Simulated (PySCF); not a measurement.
# C₆H₆N₄PdS₂: NMR shieldings

What do calculations give for the NMR shieldings of C₆H₆N₄PdS₂ (`C[N+]#[C-]->[Pd](<-[C-]#[N+]C)([S]C#N)[S]C#N`)?

Programs: PySCF 2.14.0, with routines of our own; each step states its level. All values are computed. Atoms count from 0.

## (1) The starting structure

19 atoms, charge 0, multiplicity 1; geometry from: GFN2-xTB.

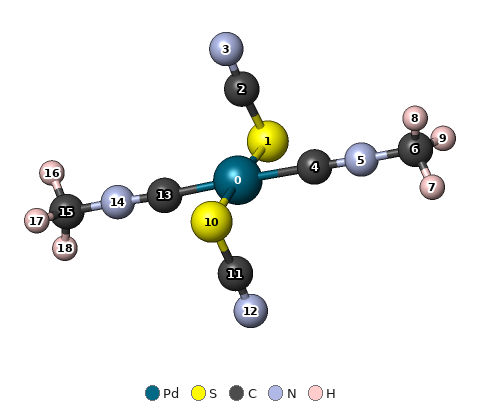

The starting geometry (palladium blue, sulfur yellow, carbon dark grey, nitrogen light blue, hydrogen pink); sticks join atoms by distance alone.

## (2) Optimising the geometry at PBE0-D3(BJ)/def2-SVP

What the job is given:

```
{"job": {"xc": "PBE0", "basis": "def2-SVP", "d3": "d3bj", "grid": 1, "maxiter": 30, "shake": 0.03, "kind": "geom"}, "charge": 0, "multiplicity": 1}
Pd     0.059160    -0.067290     0.013580
S      2.349540     0.011540     0.469080
C      2.110140    -0.000200    -1.207010
N      2.139480     0.002340    -2.341540
C     -0.020590     1.922530    -0.022090
N     -0.023970     3.114860     0.002520
C      0.016760     4.482310     0.012060
H     -0.760620     4.862440     0.652460
H     -0.189370     4.864510    -0.946360
H      0.945230     4.841210     0.400990
S     -2.396300    -0.013130    -0.447650
C     -2.156710    -0.047730     1.202310
N     -2.125780    -0.055220     2.302390
C     -0.040100    -1.917400     0.011640
N     -0.001130    -3.115530    -0.010060
C      0.012960    -4.428830     0.010200
H      0.879910    -4.793930    -0.588440
H     -0.935370    -4.815390    -0.452490
H      0.074000    -4.853640     1.023000
```

Command:

```sh
OMP_NUM_THREADS=1 python heavy_run.py task.json out
```

One launch serves the whole session: the jobs run in the order shown.

The log of the run:

```text
step   0  E = -1374.06692468  max force = 0.196785
step   1  E = -1374.11428889  max force = 0.023305
step   2  E = -1374.12274786  max force = 0.015229
step   3  E = -1374.12847215  max force = 0.023660
step   4  E = -1374.13025064  max force = 0.013642
step   5  E = -1374.13107737  max force = 0.004375
step   6  E = -1374.13131905  max force = 0.003804
step   7  E = -1374.13146774  max force = 0.003233
step   8  E = -1374.13155163  max force = 0.002957
step   9  E = -1374.13159603  max force = 0.001107
step  10  E = -1374.13162461  max force = 0.001367
step  11  E = -1374.13169518  max force = 0.003491
step  12  E = -1374.13208165  max force = 0.009878
step  13  E = -1374.13252047  max force = 0.003422
step  14  E = -1374.13291968  max force = 0.004731
step  15  E = -1374.13330095  max force = 0.008716
step  16  E = -1374.13335216  max force = 0.014604
step  17  E = -1374.13448555  max force = 0.008855
step  18  E = -1374.13537210  max force = 0.004185
step  19  E = -1374.13861152  max force = 0.009278
step  20  E = -1374.13686470  max force = 0.017388
step  21  E = -1374.14096877  max force = 0.013614
step  22  E = -1374.13995536  max force = 0.011800
step  23  E = -1374.14244946  max force = 0.004444
step  24  E = -1374.14270946  max force = 0.005450
step  25  E = -1374.14351993  max force = 0.002012
step  26  E = -1374.14394446  max force = 0.002231
step  27  E = -1374.14426241  max force = 0.001543
step  28  E = -1374.14472245  max force = 0.001492
step  29  E = -1374.14482947  max force = 0.001418
step  30  E = -1374.14499071  max force = 0.001373
optimisation not converged
```

It took 21 min on 1 thread of Arm Neoverse V2, shared host; peak memory 1.6 GiB.

Step by step: (the energy doesn't fall at every step)

```csv
step,energy from step 0 (eV),largest force component (eV/Å)
0,0.0000,10.1191
1,-1.2888,1.1984
2,-1.5190,0.7831
3,-1.6748,1.2166
4,-1.7232,0.7015
5,-1.7457,0.2250
6,-1.7523,0.1956
7,-1.7563,0.1662
8,-1.7586,0.1521
9,-1.7598,0.0569
10,-1.7606,0.0703
11,-1.7625,0.1795
12,-1.7730,0.5079
13,-1.7850,0.1760
14,-1.7958,0.2433
15,-1.8062,0.4482
16,-1.8076,0.7510
17,-1.8384,0.4553
18,-1.8625,0.2152
19,-1.9507,0.4771
20,-1.9032,0.8941
21,-2.0148,0.7001
22,-1.9873,0.6068
23,-2.0551,0.2285
24,-2.0622,0.2803
25,-2.0843,0.1035
26,-2.0958,0.1147
27,-2.1045,0.0793
28,-2.1170,0.0767
29,-2.1199,0.0729
30,-2.1243,0.0706
```

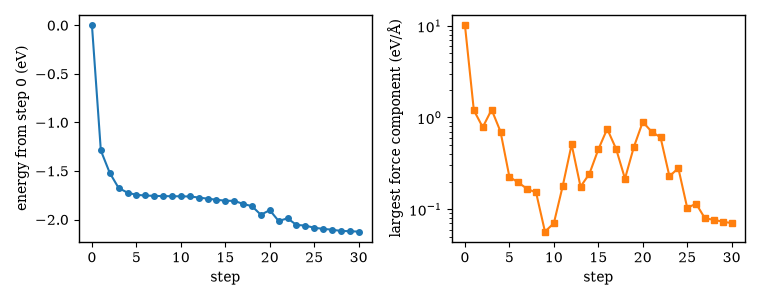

Energy and force, step by step.

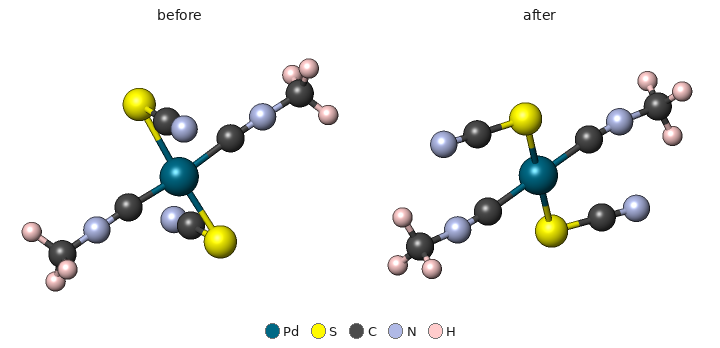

The geometry before (left) and after (right).

Distances of close pairs at the start and the end, largest changes first:

```csv
bond,before (Å),after (Å),change (Å)
Pd0–S10,2.499,2.365,-0.134
Pd0–C13,1.853,1.960,+0.107
N14–C15,1.314,1.409,+0.095
C11–N12,1.101,1.167,+0.066
C6–H8,1.052,1.099,+0.047
C13–N14,1.199,1.158,-0.041
N5–C6,1.368,1.408,+0.040
Pd0–S1,2.337,2.372,+0.036
```

The final coordinates are the input of the step that follows.

The optimisation stopped before it met its thresholds, so this geometry is not quite a stationary point, and what follows inherits that.

```csv
at the end point,value
point group (found at 0.08 Å tolerance),C1
"rotational constants (GHz, main isotopes)","0.862, 0.335, 0.243"
dipole moment (D),0.15
```

## (3) NMR shieldings: PBE0/pcSseg-1 Pd:us-x2c-TZVPall-2c, spin–orbit

What the job is given:

```
{"job": {"kind": "hnmr", "xc": "PBE0", "basis": {"default": "pcSseg-1", "Pd": "us-x2c-TZVPall-2c"}, "rel": "so"}, "charge": 0, "multiplicity": 1}
Pd    -0.026141    -0.001052    -0.015889
S      2.132001    -0.071685    -0.997902
C      2.666778     1.517750    -0.974128
N      3.056037     2.617827    -0.978557
C     -0.026168     1.954976    -0.115553
N      0.104375     3.100985    -0.221113
C      0.467484     4.449002    -0.401856
H      0.134467     5.045084     0.458497
H      0.001684     4.835119    -1.319089
H      1.564315     4.480120    -0.502856
S     -2.185065     0.100242     0.944558
C     -2.686925    -1.498842     1.028811
N     -3.055744    -2.603875     1.096818
C     -0.016033    -1.958116     0.087859
N     -0.126132    -3.105577     0.200504
C     -0.450090    -4.461417     0.403070
H     -0.006123    -5.075374    -0.392032
H     -1.547538    -4.545567     0.404378
H     -0.063942    -4.786148     1.379069
```

Level: PBE0/pcSseg-1 Pd:us-x2c-TZVPall-2c GIAO NMR shielding, X2C with spin-orbit coupling, screened-nuclear two-electron part, Gaussian nuclei, gas phase.

The log of the run:

```text
spin-free SCF
coarse grid: 87200 points
cycle   1  E = -6292.7088028660  dE =  2.663e+00  |g| = 2.800e+00  |ddm| = 1.053e+01
cycle   2  E = -6284.1612087041  dE =  8.548e+00  |g| = 7.340e+00  |ddm| = 8.851e+00
cycle   3  E = -6293.2749972650  dE = -9.114e+00  |g| = 1.930e+00  |ddm| = 7.597e+00
cycle   4  E = -6293.4954088427  dE = -2.204e-01  |g| = 1.340e+00  |ddm| = 2.017e+00
cycle   5  E = -6293.9144545406  dE = -4.190e-01  |g| = 2.186e-01  |ddm| = 9.746e-01
cycle   6  E = -6293.9240546996  dE = -9.600e-03  |g| = 1.305e-01  |ddm| = 3.463e-01
cycle   7  E = -6293.9279510090  dE = -3.896e-03  |g| = 3.964e-02  |ddm| = 1.212e-01
cycle   8  E = -6293.9282429930  dE = -2.920e-04  |g| = 1.476e-02  |ddm| = 3.021e-02
cycle   9  E = -6293.9282843841  dE = -4.139e-05  |g| = 4.813e-03  |ddm| = 1.257e-02
cycle  10  E = -6293.9282890967  dE = -4.713e-06  |g| = 2.230e-03  |ddm| = 5.382e-03
final grid: 181344 points
cycle  11  E = -6293.9269923155  dE =  4.047e-06  |g| = 5.263e-03  |ddm| = 4.783e-03
cycle  12  E = -6293.9269612889  dE =  3.103e-05  |g| = 1.305e-02  |ddm| = 1.110e-02
cycle  13  E = -6293.9269980276  dE = -3.674e-05  |g| = 8.968e-04  |ddm| = 8.062e-03
cycle  14  E = -6293.9269981279  dE = -1.003e-07  |g| = 5.778e-04  |ddm| = 8.887e-04
cycle  15  E = -6293.9269981667  dE = -3.879e-08  |g| = 2.187e-04  |ddm| = 4.017e-04
cycle  16  E = -6293.9269981752  dE = -8.537e-09  |g| = 3.996e-05  |ddm| = 1.533e-04
converged SCF energy = -6293.9269981752
two-component SCF
cycle   1  E = -6293.5415199268  dE = -6.294e+03  |FDS-SDF| = 3.125e+01
cycle   2  E = -6294.4049331896  dE = -8.634e-01  |FDS-SDF| = 2.417e-01
cycle   3  E = -6294.4053733425  dE = -4.402e-04  |FDS-SDF| = 8.944e-03
cycle   4  E = -6294.4054251875  dE = -5.185e-05  |FDS-SDF| = 6.484e-03
cycle   5  E = -6294.4054374426  dE = -1.226e-05  |FDS-SDF| = 5.246e-03
cycle   6  E = -6294.4054492967  dE = -1.185e-05  |FDS-SDF| = 2.801e-03
cycle   7  E = -6294.4054548059  dE = -5.509e-06  |FDS-SDF| = 1.480e-03
cycle   8  E = -6294.4054556783  dE = -8.724e-07  |FDS-SDF| = 4.886e-04
cycle   9  E = -6294.4054558847  dE = -2.065e-07  |FDS-SDF| = 2.318e-04
cycle  10  E = -6294.4054559301  dE = -4.535e-08  |FDS-SDF| = 1.627e-04
cycle  11  E = -6294.4054559745  dE = -4.441e-08  |FDS-SDF| = 6.981e-05
cycle  12  E = -6294.4054559840  dE = -9.558e-09  |FDS-SDF| = 3.277e-05
converged, E = -6294.4054559840

Field gradients (au) and densities at the nuclei (bohr^-3)
atom        Vxx        Vyy        Vzz        centre      nuclear mean
  0 Pd    -0.0596    -0.8994     0.9589     119835.565     119367.245
  1 S      0.0206     2.3304    -2.3510       2352.264       2352.227
  2 C      0.1432     0.1557    -0.2989        114.893        114.893
  3 N      0.2341     0.5235    -0.7576        186.758        186.758
  4 C      0.2884     0.3024    -0.5908        115.195        115.195
  5 N     -0.0232    -0.1058     0.1290        185.965        185.965
  6 C     -0.1993    -0.2663     0.4655        114.382        114.382
  7 H     -0.1302    -0.1541     0.2844          0.377          0.377
  8 H     -0.1295    -0.1540     0.2835          0.377          0.377
  9 H     -0.1230    -0.1423     0.2653          0.364          0.364
 10 S      0.0277     2.3277    -2.3554       2352.270       2352.232
 11 C      0.1426     0.1549    -0.2974        114.893        114.893
 12 N      0.2377     0.5247    -0.7624        186.761        186.761
 13 C      0.2874     0.3048    -0.5923        115.197        115.197
 14 N     -0.0227    -0.1073     0.1300        185.963        185.963
 15 C     -0.2036    -0.2602     0.4638        114.379        114.379
 16 H     -0.1304    -0.1540     0.2844          0.377          0.377
 17 H     -0.1246    -0.1458     0.2704          0.366          0.366
 18 H     -0.1294    -0.1540     0.2834          0.376          0.376
without picture change
  0 Pd                           0.8956                    228270.841

Core orbital energies (eV)
atom   shell        mean    spread
  0 Pd 1s       -24216.947   0.000
  0 Pd 2s        -3561.806   0.000
  0 Pd 3s         -655.781   0.000
  0 Pd 4s          -95.508   0.000
  0 Pd 2p1/2     -3301.393   0.000
  0 Pd 2p3/2     -3142.293   0.139
  0 Pd 3p1/2      -552.778   0.000
  0 Pd 3p3/2      -524.699   0.330
  0 Pd 4p1/2       -63.143   0.000
  0 Pd 4p3/2       -58.484   0.742
  0 Pd 3d3/2      -342.683   0.264
  0 Pd 3d5/2      -337.187   0.331
  1 S  1s        -2430.931   0.000
  1 S  2s         -219.750   0.000
  1 S  3s          -21.150   0.000
  1 S  2p1/2      -163.234   0.000
  1 S  2p3/2      -161.972   0.154
 10 S  1s        -2430.932   0.000
 10 S  2s         -219.752   0.000
 10 S  3s          -21.169   0.000
 10 S  2p1/2      -163.236   0.000
 10 S  2p3/2      -161.974   0.154

vertical triplet (scalar unrestricted SCF): 2.156 eV

Shielding tensors (ppm)
atom      isotropic    diamagn.    paramagn.     s11        s22        s33       span
  0 Pd     1036.16     4264.64    -3228.48   -1072.61    1563.29    2617.80    3690.41
  1 S       545.72     1036.08     -490.36     426.26     583.26     627.64     201.38
  2 C        58.42      266.86     -208.44     -60.90     -53.46     289.62     350.52
  3 N       -47.46      340.52     -387.98    -234.80    -176.11     268.53     503.33
  4 C        41.81      267.57     -225.77     -76.08     -72.84     274.34     350.42
  5 N        67.43      341.78     -274.36     -59.73     -54.99     317.00     376.74
  6 C       152.31      249.19      -96.88     124.86     138.70     193.37      68.51
  7 H        28.09       27.34        0.75      22.93      25.97      35.38      12.45
  8 H        27.96       27.67        0.29      23.29      25.64      34.94      11.65
  9 H        26.52       29.95       -3.42      20.28      27.99      31.31      11.03
 10 S       539.18     1035.98     -496.81     429.79     580.09     607.65     177.86
 11 C        58.93      266.59     -207.66     -60.44     -53.13     290.36     350.79
 12 N       -49.13      340.56     -389.69    -235.52    -177.97     266.11     501.63
 13 C        40.43      267.56     -227.12     -77.89     -75.07     274.26     352.15
 14 N        68.53      341.73     -273.20     -57.63     -54.42     317.64     375.27
 15 C       152.79      248.90      -96.11     126.50     138.58     193.29      66.79
 16 H        28.12       27.14        0.98      22.86      26.04      35.46      12.60
 17 H        26.82       29.56       -2.74      20.86      27.65      31.94      11.08
 18 H        27.89       27.96       -0.07      23.28      25.65      34.75      11.47
```

Run time: 18 min. Hardware: 1 thread of Arm Neoverse V2, shared host; peak memory 2.7 GiB.

Key values:

```csv
quantity,value
energy from spin-orbit coupling,-0.4785 Eh
```

The fields below are evaluated on a grid from the run's orbitals.

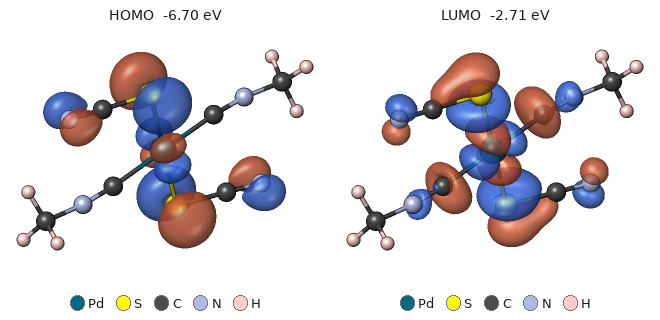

Frontier orbitals at PBE0/us-x2c-TZVPall-2c+pcSseg-1; each surface holds 70 % of the orbital's density, blue and red mark the sign.

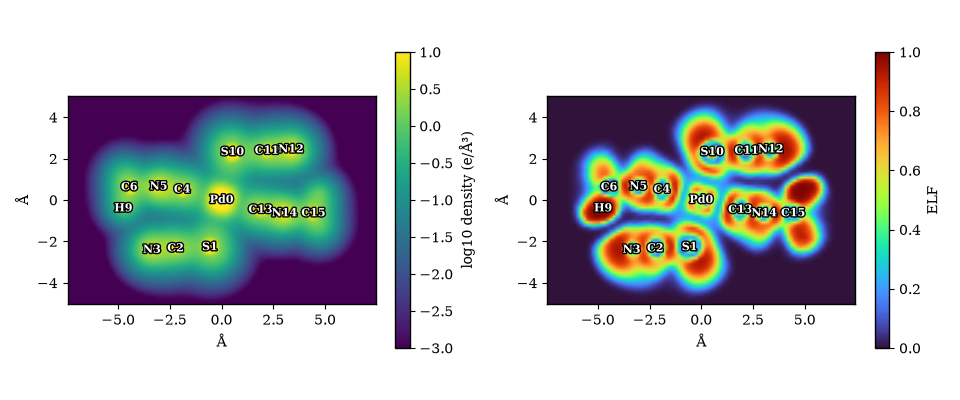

Density (left) and ELF (right) in a plane through or near 14 of the atoms.

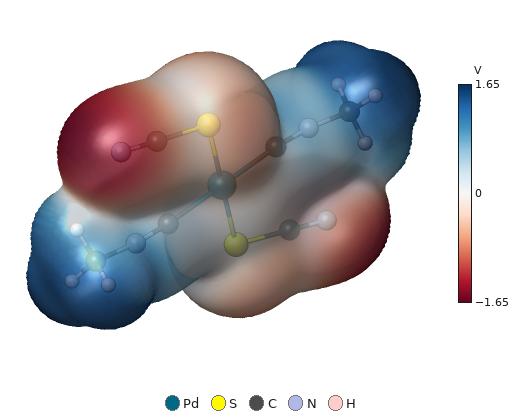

Electrostatic potential on the surface of density 0.002 e/bohr³; red is low, blue high. It runs from -1.62 V near N12 to 1.65 V near H16.

## (4) NMR shieldings: PBE0/pcSseg-1 Pd:us-x2c-TZVPall-2c, spin-free

The job, as its differences from that of step 3:

```diff
@@ -1,2 +1,2 @@
-{"job": {"kind": "hnmr", "xc": "PBE0", "basis": {"default": "pcSseg-1", "Pd": "us-x2c-TZVPall-2c"}, "rel": "so"}, "charge": 0, "multiplicity": 1}
+{"job": {"kind": "hnmr", "xc": "PBE0", "basis": {"default": "pcSseg-1", "Pd": "us-x2c-TZVPall-2c"}, "rel": "sf"}, "charge": 0, "multiplicity": 1}
 Pd    -0.026141    -0.001052    -0.015889
```

With the program's defaults for keys left out, this is: PBE0/pcSseg-1 Pd:us-x2c-TZVPall-2c GIAO NMR shielding, spin-free X2C, Gaussian nuclei, gas phase.

The log of the run:

```text
spin-free SCF
coarse grid: 87200 points
cycle   1  E = -6292.7088028660  dE =  2.663e+00  |g| = 2.800e+00  |ddm| = 1.053e+01
cycle   2  E = -6284.1612087041  dE =  8.548e+00  |g| = 7.340e+00  |ddm| = 8.851e+00
cycle   3  E = -6293.2749972650  dE = -9.114e+00  |g| = 1.930e+00  |ddm| = 7.597e+00
cycle   4  E = -6293.4954088427  dE = -2.204e-01  |g| = 1.340e+00  |ddm| = 2.017e+00
cycle   5  E = -6293.9144545406  dE = -4.190e-01  |g| = 2.186e-01  |ddm| = 9.746e-01
cycle   6  E = -6293.9240546996  dE = -9.600e-03  |g| = 1.305e-01  |ddm| = 3.463e-01
cycle   7  E = -6293.9279510090  dE = -3.896e-03  |g| = 3.964e-02  |ddm| = 1.212e-01
cycle   8  E = -6293.9282429930  dE = -2.920e-04  |g| = 1.476e-02  |ddm| = 3.021e-02
cycle   9  E = -6293.9282843841  dE = -4.139e-05  |g| = 4.813e-03  |ddm| = 1.257e-02
cycle  10  E = -6293.9282890967  dE = -4.713e-06  |g| = 2.230e-03  |ddm| = 5.382e-03
final grid: 181344 points
cycle  11  E = -6293.9269923155  dE =  4.047e-06  |g| = 5.263e-03  |ddm| = 4.783e-03
cycle  12  E = -6293.9269612889  dE =  3.103e-05  |g| = 1.305e-02  |ddm| = 1.110e-02
cycle  13  E = -6293.9269980276  dE = -3.674e-05  |g| = 8.968e-04  |ddm| = 8.062e-03
cycle  14  E = -6293.9269981279  dE = -1.003e-07  |g| = 5.778e-04  |ddm| = 8.887e-04
cycle  15  E = -6293.9269981667  dE = -3.879e-08  |g| = 2.187e-04  |ddm| = 4.017e-04
cycle  16  E = -6293.9269981752  dE = -8.537e-09  |g| = 3.996e-05  |ddm| = 1.533e-04
converged SCF energy = -6293.9269981752
check of the scalar solution
cycle   1  E = -6293.9269981752  dE = -6.294e+03  |FDS-SDF| = 1.633e+00
cycle   2  E = -6293.9271628326  dE = -1.647e-04  |FDS-SDF| = 8.426e-04
cycle   3  E = -6293.9271628305  dE =  2.080e-09  |FDS-SDF| = 1.221e-04
cycle   4  E = -6293.9271628250  dE =  5.519e-09  |FDS-SDF| = 2.044e-04
cycle   5  E = -6293.9271628334  dE = -8.485e-09  |FDS-SDF| = 3.268e-05
converged, E = -6293.9271628334

Field gradients (au) and densities at the nuclei (bohr^-3)
atom        Vxx        Vyy        Vzz        centre      nuclear mean
  0 Pd    -0.0473    -0.9173     0.9646     119785.647     119317.330
  1 S      0.0227     2.3302    -2.3528       2352.275       2352.237
  2 C      0.1432     0.1557    -0.2989        114.893        114.893
  3 N      0.2340     0.5236    -0.7576        186.758        186.758
  4 C      0.2884     0.3023    -0.5908        115.195        115.195
  5 N     -0.0231    -0.1060     0.1291        185.965        185.965
  6 C     -0.1993    -0.2663     0.4655        114.382        114.382
  7 H     -0.1302    -0.1541     0.2844          0.377          0.377
  8 H     -0.1295    -0.1540     0.2835          0.377          0.377
  9 H     -0.1230    -0.1423     0.2653          0.364          0.364
 10 S      0.0298     2.3274    -2.3572       2352.280       2352.243
 11 C      0.1426     0.1549    -0.2974        114.893        114.893
 12 N      0.2375     0.5249    -0.7624        186.761        186.761
 13 C      0.2875     0.3048    -0.5923        115.197        115.197
 14 N     -0.0226    -0.1075     0.1301        185.963        185.963
 15 C     -0.2036    -0.2602     0.4638        114.379        114.379
 16 H     -0.1304    -0.1540     0.2844          0.377          0.377
 17 H     -0.1246    -0.1458     0.2704          0.366          0.366
 18 H     -0.1294    -0.1540     0.2834          0.376          0.376
without picture change
  0 Pd                           0.8971                    228276.719

Core orbital energies (eV)
atom   shell        mean    spread
  0 Pd 1s       -24217.904   0.000
  0 Pd 2s        -3561.989   0.000
  0 Pd 3s         -655.816   0.000
  0 Pd 4s          -95.506   0.000
  0 Pd 2p        -3193.744   0.233
  0 Pd 3p         -533.786   0.544
  0 Pd 4p          -59.981   1.203
  0 Pd 3d         -339.391   0.370
  1 S  1s        -2430.931   0.000
  1 S  2s         -219.751   0.000
  1 S  3s          -21.148   0.000
  1 S  2p         -162.393   0.268
 10 S  1s        -2430.933   0.000
 10 S  2s         -219.753   0.000
 10 S  3s          -21.166   0.000
 10 S  2p         -162.395   0.268

Shielding tensors (ppm)
atom      isotropic    diamagn.    paramagn.     s11        s22        s33       span
  0 Pd      349.72     4582.07    -4232.35   -1816.81     935.59    1930.37    3747.19
  1 S       554.03     1051.01     -496.98     442.12     575.11     644.86     202.74
  2 C        54.27      266.80     -212.53     -67.60     -59.03     289.45     357.05
  3 N       -48.65      340.11     -388.76    -234.00    -179.02     267.07     501.07
  4 C        28.79      267.25     -238.46    -104.25     -80.60     271.22     375.47
  5 N        65.56      341.60     -276.04     -63.81     -54.54     315.03     378.83
  6 C       151.86      248.83      -96.97     124.42     138.11     193.04      68.61
  7 H        28.14       27.34        0.80      23.09      25.95      35.38      12.29
  8 H        27.94       27.67        0.27      23.29      25.63      34.91      11.62
  9 H        26.61       29.93       -3.32      20.57      27.95      31.32      10.75
 10 S       547.55     1050.92     -503.37     444.81     573.60     624.25     179.44
 11 C        54.74      266.53     -211.79     -67.22     -58.72     290.16     357.37
 12 N       -50.31      340.15     -390.46    -234.76    -180.84     264.65     499.42
 13 C        27.65      267.24     -239.59    -107.70     -80.67     271.32     379.03
 14 N        66.66      341.54     -274.88     -61.51     -54.24     315.73     377.24
 15 C       152.34      248.54      -96.20     126.06     138.00     192.95      66.89
 16 H        28.19       27.14        1.05      23.08      26.02      35.47      12.39
 17 H        26.89       29.54       -2.65      21.12      27.62      31.94      10.82
 18 H        27.87       27.97       -0.10      23.26      25.63      34.71      11.45
```

It took 4.8 min on 1 thread of Arm Neoverse V2, shared host; peak memory 2 GiB.

## (5) Shieldings side by side

```csv
run,Pd0,C4,C13,S10,S1,C11,C2,time
"step 3, PBE0/pcSseg-1 Pd:us-x2c-TZVPall-2c, spin–orbit",1036.2,41.8,40.4,539.2,545.7,58.9,58.4,18 min
"step 4, PBE0/pcSseg-1 Pd:us-x2c-TZVPall-2c, spin-free",349.7,28.8,27.6,547.5,554.0,54.7,54.3,4.8 min
```

## (6) Outcome

| quantity | value |
| --- | --- |
| point group | C1 |
| rotational constants (main isotopes) | 0.86, 0.33, 0.24 GHz |
| energy from spin-orbit coupling (step 3, PBE0/pcSseg-1 Pd:us-x2c-TZVPall-2c, spin–orbit) | -0.4785 Eh |
| shieldings (step 3, PBE0/pcSseg-1 Pd:us-x2c-TZVPall-2c, spin–orbit) | Pd0 1036.2, S1 545.7, C2 58.4, N3 -47.5, C4 41.8, N5 67.4, C6 152.3, S10 539.2, C11 58.9, N12 -49.1, C13 40.4, N14 68.5, C15 152.8 ppm |
| surface potential, least and greatest | -1.62 V and 1.65 V |
| shieldings (step 4, PBE0/pcSseg-1 Pd:us-x2c-TZVPall-2c, spin-free) | Pd0 349.7, S1 554.0, C2 54.3, N3 -48.6, C4 28.8, N5 65.6, C6 151.9, S10 547.5, C11 54.7, N12 -50.3, C13 27.6, N14 66.7, C15 152.3 ppm |

What this shows: The start was shaken at random, so part of the energy gained undoes that. Over 30 steps the energy fell by 2.124 eV; of the close pairs, Pd0–S10 changed most, 2.499 to 2.365 Å. No frequency check was run at this level, so the end point may be a saddle. A contracted two-component basis is stiff near heavy nuclei, so the absolute shieldings of the heavy atoms from it are rough. In step 3, Pd0 has the widest tensor, 3690 ppm. By nearest atom (PBE0/us-x2c-TZVPall-2c+pcSseg-1), the HOMO sits on S1, S10 about 31 % each; Pd0 14 % and the LUMO on Pd0 39 %; S1, S10 about 15 % each. Pd0 moves most between the runs, by 686 ppm; the labels say what changes from run to run.
